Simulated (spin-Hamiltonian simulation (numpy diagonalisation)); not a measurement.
# A muon and two ¹H nuclei

Without an applied field, a muon's spin precesses in the fields of nearby nuclear moments. The curve is computed for a muon at rest with two ¹H nuclei 1.60 Å away that it sees at an angle of 101°, averaged over a powder.

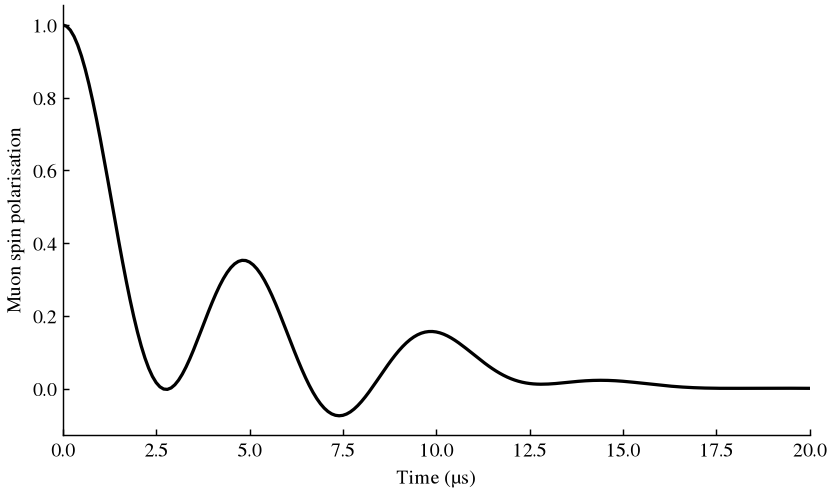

The polarisation first falls to 0.00 at 2.8 µs. The beat pattern contains several frequencies, the strongest near 0.21 and 0.18 MHz. They scale with the dipolar frequency (μ₀/4π) h γ_μ γ_n / r³, 0.093 MHz for the ¹H nuclei, and so with 1/r³: with all distances 1 % longer the oscillation would be about 3 % slower. The whole curve is multiplied by a slow Gaussian damping (0.17 µs⁻¹) that stands for all other nuclei, so it tends to zero at long times.
